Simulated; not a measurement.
**Run report: CH$_{5}$Al, molecular dynamics (part 1 of 5)**

System: CH$_{5}$Al.
Method: RKS CAM-B3LYP/def2-SVP.

It belongs to a series of runs on one base structure; here: dynamics from the highest image of the converged band. Figures and captions count atoms from 1; the log counts them from 0 in places.

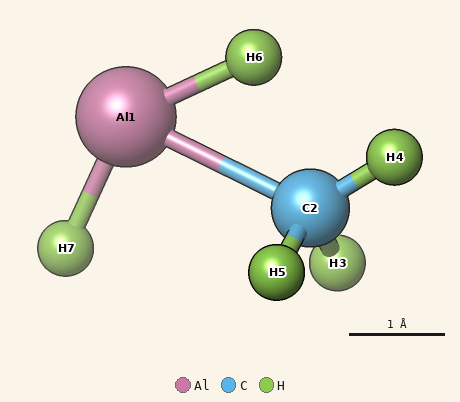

Fig. 1: The starting structure (ball-and-stick view, seen at a tilt; atoms are numbered from 1 in the order of the input). Sticks mark near contacts. Bond lengths as drawn: Al–C 2.25 Å, Al–H 1.58 Å and C–H 1.10 Å.

## Input file
```yaml
crystal:
  periodic: [false, false, false]
  atoms:
    - { symbol: Al, position_ang: [0.412251, -0.041037, -0.498171] }
    - { symbol: C, position_ang: [1.170968, -0.029951, 1.616908] }
    - { symbol: H, position_ang: [0.424029, -0.634763, 2.157032] }
    - { symbol: H, position_ang: [2.175296, -0.341604, 1.933022] }
    - { symbol: H, position_ang: [1.045864, 1.038671, 1.863325] }
    - { symbol: H, position_ang: [1.802839, -0.468573, 0.105393] }
    - { symbol: H, position_ang: [-1.011446, 0.477256, -0.061512] }
basis:
  gaussian: { orbitals: def2-SVP }
hamiltonian:
  xc: cam_b3lyp
md:
  timestep: 0.5
  n_steps: 200
  ensemble: nve
  temperature: 100.0
  initial_velocities: maxwell_boltzmann
  seed: 2554
```

Run as:
```bash
dft run input.yaml --threads 1 --pin off --max-ram 2048MiB --backend cpu --events-out ev --progress --plain --runs-dir out
```

## What the program printed
```
Engine: dft, x86_64-unknown-linux-gnu
Functional definition: CAM-B3LYP
  parameter alpha = 0.19
  parameter beta = 0.46
  parameter omega = 0.33/bohr
  parameter ac = 0.81
  exchange = (1 - alpha - beta)*b88_x + beta*b88_x_sr(omega) + alpha*exact_x + beta*exact_x_lr(omega)
  correlation = (1 - ac)*vwn5_c + ac*lyp_c
611 factors; integrals over basis functions are off by at most 5.4e-4 eV
233 factors; integrals over basis functions are off by at most 1.7e-6 eV
mean field evaluation 1: about -7702.1719 eV, gradient 4.5e1 eV
mean field evaluation 2: about -7696.3652 eV, gradient 5.9e1 eV
mean field evaluation 4: about -7708.1151 eV, gradient 1.1e0 eV
mean field evaluation 8: about -7708.1181 eV, gradient 1.7e-2 eV
mean field -7708.11812677 eV, -283.2681164089 hartree, gradient 5.0e-5 eV, S^2 0.000000; 0 other end points of the search recorded, 0 dependent functions left out
the calculation of the forces begins
reference -7708.11823055 eV, -283.2681202227 hartree; 12, 12 occupied and 45, 45 virtual orbitals, 611 factors
md step     0: t =     0.00 fs  T =   100.0 K  F+E_penalty+E_count = -7708.11812677 eV  E_kin = 0.064630 eV  conserved = -7708.05349678 eV  (24 SCF iters)
these checks for a lower state are left out or cut short: starts, cluster_reference, orbital_swaps, neighbouring_geometries, increment
611 factors; integrals over basis functions are off by at most 5.6e-4 eV
233 factors; integrals over basis functions are off by at most 1.6e-6 eV
mean field evaluation 16: about -7708.1172 eV, gradient 8.4e-4 eV
mean field -7708.11494573 eV, -283.2679995077 hartree, gradient 1.4e-5 eV, S^2 0.000000; 0 other end points of the search recorded, 0 dependent functions left out
the calculation of the forces begins
reference -7708.11504951 eV, -283.2680033215 hartree; 12, 12 occupied and 45, 45 virtual orbitals, 611 factors
md step     1: t =     0.50 fs  T =    95.2 K  F+E_penalty+E_count = -7708.11494573 eV  E_kin = 0.061498 eV  conserved = -7708.05344815 eV  (25 SCF iters)
[... from here on the SCF iterations and repeated set-up lines of each step are left out, up to the last step ...]
md step     2: t =     1.00 fs  T =    83.0 K  F+E_penalty+E_count = -7708.10694010 eV  E_kin = 0.053644 eV  conserved = -7708.05329632 eV  (25 SCF iters)
md step     3: t =     1.50 fs  T =    67.2 K  F+E_penalty+E_count = -7708.09652905 eV  E_kin = 0.043438 eV  conserved = -7708.05309060 eV  (25 SCF iters)
md step     4: t =     2.00 fs  T =    52.7 K  F+E_penalty+E_count = -7708.08694201 eV  E_kin = 0.034033 eV  conserved = -7708.05290876 eV  (24 SCF iters)
md step     5: t =     2.50 fs  T =    43.6 K  F+E_penalty+E_count = -7708.08101707 eV  E_kin = 0.028194 eV  conserved = -7708.05282311 eV  (23 SCF iters)
md step     6: t =     3.00 fs  T =    42.1 K  F+E_penalty+E_count = -7708.08009428 eV  E_kin = 0.027231 eV  conserved = -7708.05286372 eV  (23 SCF iters)
md step     7: t =     3.50 fs  T =    47.3 K  F+E_penalty+E_count = -7708.08355451 eV  E_kin = 0.030551 eV  conserved = -7708.05300315 eV  (23 SCF iters)
md step     8: t =     4.00 fs  T =    55.8 K  F+E_penalty+E_count = -7708.08922998 eV  E_kin = 0.036056 eV  conserved = -7708.05317408 eV  (24 SCF iters)
md step     9: t =     4.50 fs  T =    63.6 K  F+E_penalty+E_count = -7708.09442874 eV  E_kin = 0.041123 eV  conserved = -7708.05330546 eV  (25 SCF iters)
md step    10: t =     5.00 fs  T =    67.6 K  F+E_penalty+E_count = -7708.09703654 eV  E_kin = 0.043684 eV  conserved = -7708.05335263 eV  (25 SCF iters)
md step    11: t =     5.50 fs  T =    66.4 K  F+E_penalty+E_count = -7708.09623740 eV  E_kin = 0.042931 eV  conserved = -7708.05330628 eV  (25 SCF iters)
md step    12: t =     6.00 fs  T =    61.1 K  F+E_penalty+E_count = -7708.09268788 eV  E_kin = 0.039502 eV  conserved = -7708.05318617 eV  (25 SCF iters)
md step    13: t =     6.50 fs  T =    54.5 K  F+E_penalty+E_count = -7708.08822736 eV  E_kin = 0.035199 eV  conserved = -7708.05302843 eV  (25 SCF iters)
md step    14: t =     7.00 fs  T =    50.2 K  F+E_penalty+E_count = -7708.08531402 eV  E_kin = 0.032440 eV  conserved = -7708.05287402 eV  (23 SCF iters)
md step    15: t =     7.50 fs  T =    52.0 K  F+E_penalty+E_count = -7708.08637217 eV  E_kin = 0.033613 eV  conserved = -7708.05275927 eV  (23 SCF iters)
md step    16: t =     8.00 fs  T =    62.7 K  F+E_penalty+E_count = -7708.09320803 eV  E_kin = 0.040500 eV  conserved = -7708.05270834 eV  (24 SCF iters)
md step    17: t =     8.50 fs  T =    83.4 K  F+E_penalty+E_count = -7708.10662509 eV  E_kin = 0.053899 eV  conserved = -7708.05272650 eV  (25 SCF iters)
md step    18: t =     9.00 fs  T =   113.8 K  F+E_penalty+E_count = -7708.12634413 eV  E_kin = 0.073547 eV  conserved = -7708.05279700 eV  (25 SCF iters)
md step    19: t =     9.50 fs  T =   152.2 K  F+E_penalty+E_count = -7708.15127785 eV  E_kin = 0.098395 eV  conserved = -7708.05288262 eV  (23 SCF iters)
md step    20: t =    10.00 fs  T =   196.8 K  F+E_penalty+E_count = -7708.18013213 eV  E_kin = 0.127200 eV  conserved = -7708.05293254 eV  (25 SCF iters)
md step    21: t =    10.50 fs  T =   246.5 K  F+E_penalty+E_count = -7708.21221895 eV  E_kin = 0.159325 eV  conserved = -7708.05289440 eV  (25 SCF iters)
md step    22: t =    11.00 fs  T =   302.6 K  F+E_penalty+E_count = -7708.24828380 eV  E_kin = 0.195552 eV  conserved = -7708.05273183 eV  (25 SCF iters)
md step    23: t =    11.50 fs  T =   369.2 K  F+E_penalty+E_count = -7708.29107453 eV  E_kin = 0.238629 eV  conserved = -7708.05244512 eV  (24 SCF iters)
md step    24: t =    12.00 fs  T =   453.7 K  F+E_penalty+E_count = -7708.34533703 eV  E_kin = 0.293246 eV  conserved = -7708.05209083 eV  (24 SCF iters)
md step    25: t =    12.50 fs  T =   565.0 K  F+E_penalty+E_count = -7708.41696217 eV  E_kin = 0.365170 eV  conserved = -7708.05179252 eV  (24 SCF iters)
md step    26: t =    13.00 fs  T =   710.8 K  F+E_penalty+E_count = -7708.51115724 eV  E_kin = 0.459417 eV  conserved = -7708.05174008 eV  (24 SCF iters)
md step    27: t =    13.50 fs  T =   893.6 K  F+E_penalty+E_count = -7708.62969243 eV  E_kin = 0.577506 eV  conserved = -7708.05218654 eV  (24 SCF iters)
md step    28: t =    14.00 fs  T =  1104.6 K  F+E_penalty+E_count = -7708.76734208 eV  E_kin = 0.713902 eV  conserved = -7708.05344020 eV  (24 SCF iters)
md step    29: t =    14.50 fs  T =  1318.2 K  F+E_penalty+E_count = -7708.90776913 eV  E_kin = 0.851974 eV  conserved = -7708.05579473 eV  (24 SCF iters)
md step    30: t =    15.00 fs  T =  1486.8 K  F+E_penalty+E_count = -7709.02014828 eV  E_kin = 0.960914 eV  conserved = -7708.05923380 eV  (24 SCF iters)
md step    31: t =    15.50 fs  T =  1544.8 K  F+E_penalty+E_count = -7709.06117349 eV  E_kin = 0.998423 eV  conserved = -7708.06275094 eV  (24 SCF iters)
md step    32: t =    16.00 fs  T =  1436.8 K  F+E_penalty+E_count = -7708.99222958 eV  E_kin = 0.928620 eV  conserved = -7708.06361006 eV  (24 SCF iters)
md step    33: t =    16.50 fs  T =  1177.9 K  F+E_penalty+E_count = -7708.81977649 eV  E_kin = 0.761260 eV  conserved = -7708.05851679 eV  (24 SCF iters)
md step    34: t =    17.00 fs  T =   908.9 K  F+E_penalty+E_count = -7708.63640342 eV  E_kin = 0.587430 eV  conserved = -7708.04897359 eV  (24 SCF iters)
md step    35: t =    17.50 fs  T =   841.6 K  F+E_penalty+E_count = -7708.58825511 eV  E_kin = 0.543957 eV  conserved = -7708.04429816 eV  (23 SCF iters)
md step    36: t =    18.00 fs  T =  1072.3 K  F+E_penalty+E_count = -7708.74319083 eV  E_kin = 0.693003 eV  conserved = -7708.05018750 eV  (23 SCF iters)
md step    37: t =    18.50 fs  T =  1479.4 K  F+E_penalty+E_count = -7709.01549483 eV  E_kin = 0.956121 eV  conserved = -7708.05937350 eV  (23 SCF iters)
md step    38: t =    19.00 fs  T =  1855.0 K  F+E_penalty+E_count = -7709.26244556 eV  E_kin = 1.198901 eV  conserved = -7708.06354446 eV  (23 SCF iters)
md step    39: t =    19.50 fs  T =  2076.7 K  F+E_penalty+E_count = -7709.40464466 eV  E_kin = 1.342166 eV  conserved = -7708.06247904 eV  (23 SCF iters)
md step    40: t =    20.00 fs  T =  2137.0 K  F+E_penalty+E_count = -7709.44069430 eV  E_kin = 1.381148 eV  conserved = -7708.05954606 eV  (24 SCF iters)
md step    41: t =    20.50 fs  T =  2083.5 K  F+E_penalty+E_count = -7709.40356522 eV  E_kin = 1.346594 eV  conserved = -7708.05697111 eV  (24 SCF iters)
md step    42: t =    21.00 fs  T =  1967.2 K  F+E_penalty+E_count = -7709.32670669 eV  E_kin = 1.271417 eV  conserved = -7708.05528989 eV  (24 SCF iters)
md step    43: t =    21.50 fs  T =  1824.6 K  F+E_penalty+E_count = -7709.23350343 eV  E_kin = 1.179249 eV  conserved = -7708.05425462 eV  (23 SCF iters)
md step    44: t =    22.00 fs  T =  1679.9 K  F+E_penalty+E_count = -7709.13919031 eV  E_kin = 1.085695 eV  conserved = -7708.05349483 eV  (23 SCF iters)
md step    45: t =    22.50 fs  T =  1551.4 K  F+E_penalty+E_count = -7709.05544838 eV  E_kin = 1.002660 eV  conserved = -7708.05278815 eV  (23 SCF iters)
md step    46: t =    23.00 fs  T =  1456.2 K  F+E_penalty+E_count = -7708.99328432 eV  E_kin = 0.941173 eV  conserved = -7708.05211113 eV  (23 SCF iters)
md step    47: t =    23.50 fs  T =  1410.5 K  F+E_penalty+E_count = -7708.96318438 eV  E_kin = 0.911602 eV  conserved = -7708.05158265 eV  (25 SCF iters)
md step    48: t =    24.00 fs  T =  1426.5 K  F+E_penalty+E_count = -7708.97328057 eV  E_kin = 0.921930 eV  conserved = -7708.05135052 eV  (25 SCF iters)
md step    49: t =    24.50 fs  T =  1509.6 K  F+E_penalty+E_count = -7709.02715800 eV  E_kin = 0.975674 eV  conserved = -7708.05148435 eV  (24 SCF iters)
md step    50: t =    25.00 fs  T =  1656.9 K  F+E_penalty+E_count = -7709.12283010 eV  E_kin = 1.070877 eV  conserved = -7708.05195286 eV  (25 SCF iters)
md step    51: t =    25.50 fs  T =  1857.5 K  F+E_penalty+E_count = -7709.25321118 eV  E_kin = 1.200510 eV  conserved = -7708.05270086 eV  (25 SCF iters)
md step    52: t =    26.00 fs  T =  2093.8 K  F+E_penalty+E_count = -7709.40700939 eV  E_kin = 1.353251 eV  conserved = -7708.05375860 eV  (24 SCF iters)
md step    53: t =    26.50 fs  T =  2341.3 K  F+E_penalty+E_count = -7709.56850610 eV  E_kin = 1.513210 eV  conserved = -7708.05529602 eV  (24 SCF iters)
md step    54: t =    27.00 fs  T =  2565.3 K  F+E_penalty+E_count = -7709.71551858 eV  E_kin = 1.657964 eV  conserved = -7708.05755460 eV  (23 SCF iters)
md step    55: t =    27.50 fs  T =  2717.4 K  F+E_penalty+E_count = -7709.81679733 eV  E_kin = 1.756256 eV  conserved = -7708.06054182 eV  (23 SCF iters)
md step    56: t =    28.00 fs  T =  2739.2 K  F+E_penalty+E_count = -7709.83370165 eV  E_kin = 1.770354 eV  conserved = -7708.06334735 eV  (23 SCF iters)
md step    57: t =    28.50 fs  T =  2587.9 K  F+E_penalty+E_count = -7709.73597028 eV  E_kin = 1.672583 eV  conserved = -7708.06338771 eV  (23 SCF iters)
md step    58: t =    29.00 fs  T =  2293.0 K  F+E_penalty+E_count = -7709.53960925 eV  E_kin = 1.481995 eV  conserved = -7708.05761460 eV  (23 SCF iters)
md step    59: t =    29.50 fs  T =  2005.1 K  F+E_penalty+E_count = -7709.34384561 eV  E_kin = 1.295893 eV  conserved = -7708.04795218 eV  (23 SCF iters)
md step    60: t =    30.00 fs  T =  1932.7 K  F+E_penalty+E_count = -7709.29304412 eV  E_kin = 1.249091 eV  conserved = -7708.04395356 eV  (23 SCF iters)
md step    61: t =    30.50 fs  T =  2154.9 K  F+E_penalty+E_count = -7709.44356911 eV  E_kin = 1.392742 eV  conserved = -7708.05082731 eV  (23 SCF iters)
md step    62: t =    31.00 fs  T =  2530.2 K  F+E_penalty+E_count = -7709.69596580 eV  E_kin = 1.635245 eV  conserved = -7708.06072112 eV  (24 SCF iters)
md step    63: t =    31.50 fs  T =  2837.1 K  F+E_penalty+E_count = -7709.89886223 eV  E_kin = 1.833649 eV  conserved = -7708.06521286 eV  (24 SCF iters)
md step    64: t =    32.00 fs  T =  2949.8 K  F+E_penalty+E_count = -7709.97047814 eV  E_kin = 1.906454 eV  conserved = -7708.06402383 eV  (24 SCF iters)
md step    65: t =    32.50 fs  T =  2867.7 K  F+E_penalty+E_count = -7709.91381754 eV  E_kin = 1.853396 eV  conserved = -7708.06042193 eV  (24 SCF iters)
md step    66: t =    33.00 fs  T =  2657.3 K  F+E_penalty+E_count = -7709.77414886 eV  E_kin = 1.717415 eV  conserved = -7708.05673388 eV  (24 SCF iters)
md step    67: t =    33.50 fs  T =  2397.5 K  F+E_penalty+E_count = -7709.60337245 eV  E_kin = 1.549507 eV  conserved = -7708.05386533 eV  (24 SCF iters)
md step    68: t =    34.00 fs  T =  2153.6 K  F+E_penalty+E_count = -7709.44392679 eV  E_kin = 1.391900 eV  conserved = -7708.05202685 eV  (23 SCF iters)
md step    69: t =    34.50 fs  T =  1969.3 K  F+E_penalty+E_count = -7709.32390104 eV  E_kin = 1.272754 eV  conserved = -7708.05114740 eV  (24 SCF iters)
md step    70: t =    35.00 fs  T =  1866.4 K  F+E_penalty+E_count = -7709.25723003 eV  E_kin = 1.206243 eV  conserved = -7708.05098689 eV  (23 SCF iters)
md step    71: t =    35.50 fs  T =  1849.9 K  F+E_penalty+E_count = -7709.24685095 eV  E_kin = 1.195622 eV  conserved = -7708.05122919 eV  (23 SCF iters)
md step    72: t =    36.00 fs  T =  1914.9 K  F+E_penalty+E_count = -7709.28921324 eV  E_kin = 1.237588 eV  conserved = -7708.05162547 eV  (23 SCF iters)
md step    73: t =    36.50 fs  T =  2051.5 K  F+E_penalty+E_count = -7709.37798031 eV  E_kin = 1.325884 eV  conserved = -7708.05209645 eV  (23 SCF iters)
md step    74: t =    37.00 fs  T =  2247.6 K  F+E_penalty+E_count = -7709.50535086 eV  E_kin = 1.452607 eV  conserved = -7708.05274389 eV  (23 SCF iters)
md step    75: t =    37.50 fs  T =  2486.4 K  F+E_penalty+E_count = -7709.66075429 eV  E_kin = 1.606949 eV  conserved = -7708.05380551 eV  (23 SCF iters)
md step    76: t =    38.00 fs  T =  2741.8 K  F+E_penalty+E_count = -7709.82760328 eV  E_kin = 1.772014 eV  conserved = -7708.05558942 eV  (23 SCF iters)
md step    77: t =    38.50 fs  T =  2972.2 K  F+E_penalty+E_count = -7709.97928528 eV  E_kin = 1.920951 eV  conserved = -7708.05833378 eV  (23 SCF iters)
md step    78: t =    39.00 fs  T =  3117.9 K  F+E_penalty+E_count = -7710.07691421 eV  E_kin = 2.015107 eV  conserved = -7708.06180754 eV  (23 SCF iters)
md step    79: t =    39.50 fs  T =  3110.9 K  F+E_penalty+E_count = -7710.07512048 eV  E_kin = 2.010601 eV  conserved = -7708.06451992 eV  (21 SCF iters)
md step    80: t =    40.00 fs  T =  2914.3 K  F+E_penalty+E_count = -7709.94672832 eV  E_kin = 1.883505 eV  conserved = -7708.06322345 eV  (23 SCF iters)
md step    81: t =    40.50 fs  T =  2589.5 K  F+E_penalty+E_count = -7709.72905007 eV  E_kin = 1.673618 eV  conserved = -7708.05543225 eV  (22 SCF iters)
md step    82: t =    41.00 fs  T =  2327.4 K  F+E_penalty+E_count = -7709.55000544 eV  E_kin = 1.504203 eV  conserved = -7708.04580287 eV  (23 SCF iters)
md step    83: t =    41.50 fs  T =  2331.9 K  F+E_penalty+E_count = -7709.55211635 eV  E_kin = 1.507122 eV  conserved = -7708.04499465 eV  (22 SCF iters)
md step    84: t =    42.00 fs  T =  2618.8 K  F+E_penalty+E_count = -7709.74679122 eV  E_kin = 1.692503 eV  conserved = -7708.05428782 eV  (22 SCF iters)
md step    85: t =    42.50 fs  T =  2993.0 K  F+E_penalty+E_count = -7709.99765711 eV  E_kin = 1.934358 eV  conserved = -7708.06329863 eV  (22 SCF iters)
md step    86: t =    43.00 fs  T =  3242.1 K  F+E_penalty+E_count = -7710.16098949 eV  E_kin = 2.095389 eV  conserved = -7708.06560046 eV  (21 SCF iters)
md step    87: t =    43.50 fs  T =  3283.5 K  F+E_penalty+E_count = -7710.18496028 eV  E_kin = 2.122115 eV  conserved = -7708.06284568 eV  (23 SCF iters)
md step    88: t =    44.00 fs  T =  3153.5 K  F+E_penalty+E_count = -7710.09674827 eV  E_kin = 2.038125 eV  conserved = -7708.05862355 eV  (23 SCF iters)
md step    89: t =    44.50 fs  T =  2935.5 K  F+E_penalty+E_count = -7709.95234806 eV  E_kin = 1.897237 eV  conserved = -7708.05511121 eV  (22 SCF iters)
md step    90: t =    45.00 fs  T =  2705.9 K  F+E_penalty+E_count = -7709.80187171 eV  E_kin = 1.748824 eV  conserved = -7708.05304788 eV  (21 SCF iters)
md step    91: t =    45.50 fs  T =  2512.3 K  F+E_penalty+E_count = -7709.67601078 eV  E_kin = 1.623721 eV  conserved = -7708.05228962 eV  (23 SCF iters)
md step    92: t =    46.00 fs  T =  2374.1 K  F+E_penalty+E_count = -7709.58662363 eV  E_kin = 1.534355 eV  conserved = -7708.05226894 eV  (23 SCF iters)
md step    93: t =    46.50 fs  T =  2293.0 K  F+E_penalty+E_count = -7709.53437757 eV  E_kin = 1.481956 eV  conserved = -7708.05242200 eV  (23 SCF iters)
md step    94: t =    47.00 fs  T =  2265.9 K  F+E_penalty+E_count = -7709.51690598 eV  E_kin = 1.464447 eV  conserved = -7708.05245926 eV  (23 SCF iters)
md step    95: t =    47.50 fs  T =  2291.3 K  F+E_penalty+E_count = -7709.53326009 eV  E_kin = 1.480876 eV  conserved = -7708.05238446 eV  (23 SCF iters)
md step    96: t =    48.00 fs  T =  2370.0 K  F+E_penalty+E_count = -7709.58407819 eV  E_kin = 1.531706 eV  conserved = -7708.05237252 eV  (23 SCF iters)
md step    97: t =    48.50 fs  T =  2501.1 K  F+E_penalty+E_count = -7709.66909816 eV  E_kin = 1.616435 eV  conserved = -7708.05266272 eV  (23 SCF iters)
md step    98: t =    49.00 fs  T =  2676.9 K  F+E_penalty+E_count = -7709.78362941 eV  E_kin = 1.730108 eV  conserved = -7708.05352160 eV  (23 SCF iters)
md step    99: t =    49.50 fs  T =  2877.1 K  F+E_penalty+E_count = -7709.91471689 eV  E_kin = 1.859488 eV  conserved = -7708.05522916 eV  (23 SCF iters)
md step   100: t =    50.00 fs  T =  3062.9 K  F+E_penalty+E_count = -7710.03750025 eV  E_kin = 1.979539 eV  conserved = -7708.05796159 eV  (21 SCF iters)
md step   101: t =    50.50 fs  T =  3175.8 K  F+E_penalty+E_count = -7710.11392271 eV  E_kin = 2.052549 eV  conserved = -7708.06137343 eV  (22 SCF iters)
md step   102: t =    51.00 fs  T =  3150.9 K  F+E_penalty+E_count = -7710.10022262 eV  E_kin = 2.036414 eV  conserved = -7708.06380828 eV  (21 SCF iters)
md step   103: t =    51.50 fs  T =  2957.7 K  F+E_penalty+E_count = -7709.97362764 eV  E_kin = 1.911581 eV  conserved = -7708.06204621 eV  (21 SCF iters)
md step   104: t =    52.00 fs  T =  2665.8 K  F+E_penalty+E_count = -7709.77718769 eV  E_kin = 1.722887 eV  conserved = -7708.05430059 eV  (21 SCF iters)
md step   105: t =    52.50 fs  T =  2459.2 K  F+E_penalty+E_count = -7709.63548675 eV  E_kin = 1.589394 eV  conserved = -7708.04609305 eV  (23 SCF iters)
md step   106: t =    53.00 fs  T =  2509.1 K  F+E_penalty+E_count = -7709.66871309 eV  E_kin = 1.621656 eV  conserved = -7708.04705664 eV  (23 SCF iters)
md step   107: t =    53.50 fs  T =  2794.7 K  F+E_penalty+E_count = -7709.86259926 eV  E_kin = 1.806218 eV  conserved = -7708.05638143 eV  (22 SCF iters)
md step   108: t =    54.00 fs  T =  3119.0 K  F+E_penalty+E_count = -7710.07968393 eV  E_kin = 2.015819 eV  conserved = -7708.06386540 eV  (22 SCF iters)
md step   109: t =    54.50 fs  T =  3301.8 K  F+E_penalty+E_count = -7710.19855826 eV  E_kin = 2.133945 eV  conserved = -7708.06461363 eV  (23 SCF iters)
md step   110: t =    55.00 fs  T =  3296.5 K  F+E_penalty+E_count = -7710.19166338 eV  E_kin = 2.130503 eV  conserved = -7708.06116074 eV  (23 SCF iters)
md step   111: t =    55.50 fs  T =  3157.4 K  F+E_penalty+E_count = -7710.09789838 eV  E_kin = 2.040599 eV  conserved = -7708.05729965 eV  (24 SCF iters)
md step   112: t =    56.00 fs  T =  2961.3 K  F+E_penalty+E_count = -7709.96874962 eV  E_kin = 1.913877 eV  conserved = -7708.05487246 eV  (23 SCF iters)
```

Run time: the CAM-B3LYP/def2-SVP dynamics run behind this (7 atoms in its input) took 2.6 min of wall time on one thread of Intel Xeon Platinum 8581C (Emerald Rapids), with a peak memory of 0.13 GiB. The host was shared, so the time is rough. The program was a development build.
